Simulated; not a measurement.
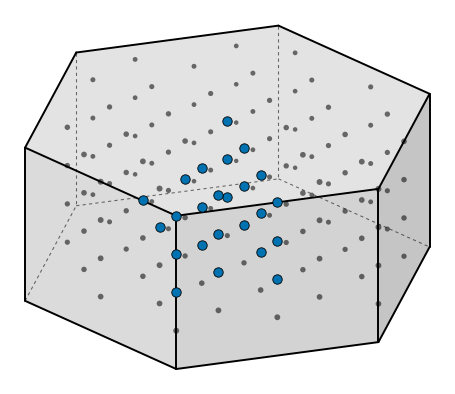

The Γ-centred 6×6×4 k-point mesh of a calculation on Ac2TeO2 (DFT r2SCAN, scalar-relativistic, plane waves, PAW), folded into the first Brillouin zone of the 5-atom cell that was run; each point of the zone's surface is drawn once. One point of each star is marked in colour. Space group P-3m1. The structure was generated and need not be a known form of this composition.

```
CELL_PARAMETERS angstrom
4.30383 0.00000 0.00000
-2.15191 3.72722 0.00000
0.00000 0.00000 7.83956
ATOMIC_POSITIONS crystal
Ac 0.33333 0.66667 0.30021
Ac 0.66667 0.33333 0.69979
O 0.33333 0.66667 0.61629
O 0.66667 0.33333 0.38371
Te 0.00000 0.00000 0.00000
```

### To how many irreducible points do the crystal's point group and time reversal reduce the mesh (magnetic order left aside)?

24 of 144.

### List one member of each star with its weight, in the reciprocal vectors of this cell.

```csv
k₁,k₂,k₃,weight
0,0,0,1
0,0,1/4,2
1/6,0,0,6
1/6,0,1/4,6
1/6,−1/6,1/4,6
0,0,1/2,1
1/3,−1/6,0,6
1/6,0,1/2,6
1/3,−1/6,1/4,12
1/3,0,0,6
1/3,0,1/4,6
1/3,−1/3,1/4,6
1/3,−1/6,1/2,6
1/3,0,1/2,6
1/2,−1/6,0,12
1/2,−1/6,1/4,12
1/2,−1/3,1/4,12
1/2,0,0,3
1/2,−1/6,1/2,12
1/2,0,1/4,6
1/2,0,1/2,3
2/3,−1/3,0,2
2/3,−1/3,1/4,4
2/3,−1/3,1/2,2
```

### How fine is the mesh?

Spacing |bᵢ|/nᵢ = 0.281, 0.281, 0.200 1/Å (2π included).

The r2SCAN fixed-volume relaxation behind this (5 atoms in its input) took 57 s on 8 threads (processor not recorded). The program was a development build.
